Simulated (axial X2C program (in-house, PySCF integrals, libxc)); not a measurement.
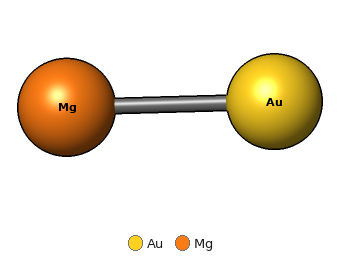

**Figure 1.** The molecule at the reference distance of 2.464 Å.

**Relativistic diatomic calculation, with input and output: AuMg**

- system: AuMg, single determinant with Ω = 1/2.
- method: HF, two-component X2C with atomic mean-field Coulomb and Gaunt terms, Au dyall-cv3z, Mg dyall-cv3z (cores contracted) (axial X2C program (in-house, PySCF integrals, libxc))

## Input file
```
{"zs": [79, 12], "q": 0, "bas": ["dyall-cv3z", "dyall-cv3z"], "levels": ["PBE0", "HF", "PBE50"], "cc": true, "r0": 2.63, "thr": -2.0, "nmax": 90, "npts": 10, "nst": 2, "ntry": 6}
```

The line is the task of a batch: nuclear charges, charge, bases, the levels to run, a first guess of the distance and further settings. This report covers HF with spin-orbit coupling. The log is that of the reference distance 2.464 Å.

Hardware: 1 thread of INTEL XEON PLATINUM @ 2.30GHz (Emerald Rapids), 24 GiB of memory available, shared host.

Launched within a batch (the task file carries these settings):
```bash
python <driver script> task.json out
```

## The program's output
```
two-component X2C + atomic mean field  HF
basis functions 262  fitting functions 1160  grid points 5078
iter        total energy     max residual
   1     -19211.302692503     1.11e+00
   2     -19211.343830711     1.81e-02
   3     -19211.345401503     1.11e-01
   4     -19211.347066572     1.76e-02
   5     -19211.347211890     1.61e-03
   6     -19211.347272397     5.43e-03
   7     -19211.347289514     2.48e-03
   8     -19211.347302423     7.77e-04
   9     -19211.347308532     1.53e-03
  10     -19211.347310191     6.54e-04
  11     -19211.347310663     6.05e-05
  12     -19211.347310819     2.05e-04
  13     -19211.347310935     1.56e-04
  14     -19211.347310995     3.22e-05
  15     -19211.347311015     2.60e-05
  16     -19211.347311020     2.35e-05
  17     -19211.347311022     6.63e-06
  18     -19211.347311022     2.39e-06
converged
one-electron -26739.28538649  Coulomb 7722.27659575  exact exchange -380.23759127  xc functional 0.00000000  nuclear repulsion 203.59577758  atomic mean-field constant -17.69670659
correlated 13  virtual 333  natural virtual 90  E(MP2) -0.443702520  MP2 remainder -0.022824829
iter   CCSD correlation   residual
   1     -0.375507817   1.64e-01
   2     -0.388992579   6.45e-02
   3     -0.391885325   3.05e-02
   4     -0.391946862   1.21e-02
   5     -0.392206355   5.76e-03
   6     -0.392275651   2.14e-03
   7     -0.392267002   9.93e-04
   8     -0.392280187   4.33e-04
   9     -0.392274727   2.01e-04
  10     -0.392277622   5.97e-05
  11     -0.392276465   2.39e-05
  12     -0.392276566   9.89e-06
  13     -0.392276546   4.58e-06
(T) -0.02026308163861149  T1 0.0439  D1 0.1344  max T2 0.063
```

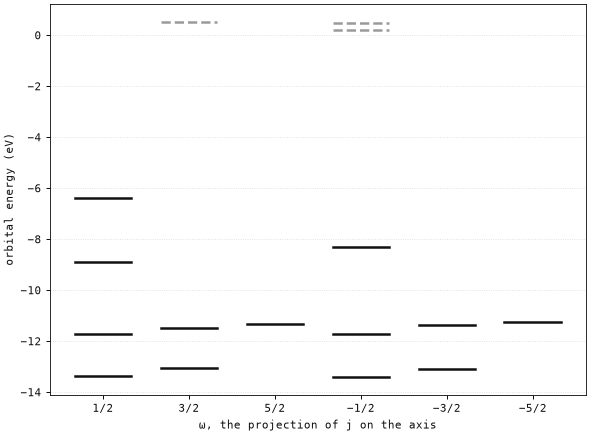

**Figure 2.** Orbital energies near the frontier at 2.46 Å, filled (solid) and empty (dashed). The highest filled spinor (1/2; 48 % Mg p, 25 % Au s) lies at −6.41 eV, the lowest empty one (−1/2; 38 % Mg p, 29 % Au p) at 0.18 eV.

## What the run reported

| quantity | value |
| --- | --- |
| outcome | not converged in a step after the SCF shown |
| wall time | 15 s |
| peak memory | 0.9 GiB |

## What went wrong

The SCF whose log is shown converged, but a later step did not. The run therefore gave no full result. Hartree–Fock lacks correlation, so it usually binds too weakly.
